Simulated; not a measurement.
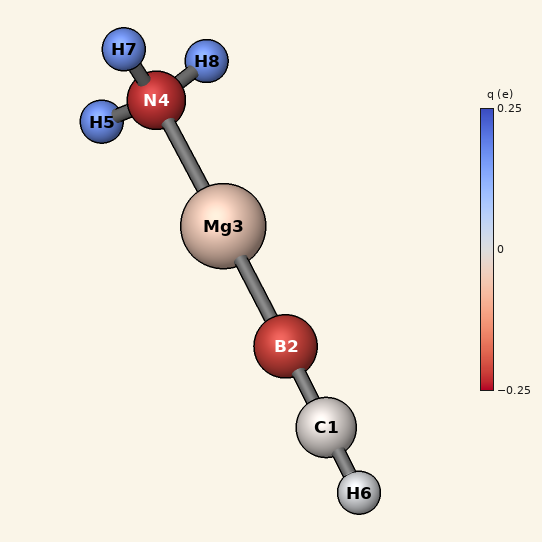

Atoms are coloured by their Mulliken charges. The computed structure is the end point of a PBE-D4/def2-SVP optimisation. No frequency run is at hand to confirm it as a minimum. Method: RKS PBE-D4/def2-SVP.

Give the Mulliken charges atom by atom.

```tsv
atom	value (e)
C1	−0.01
B2	−0.21
Mg3	−0.05
N4	−0.22
H5	0.16
H6	0.00
H7	0.16
H8	0.16
```

Mulliken values depend strongly on the basis set and can even reverse the polarity of a bond.

The run behind this (8 atoms in its input) took 14 s on 2 threads of AMD EPYC 7B13. The host was shared, and the program was a development build.
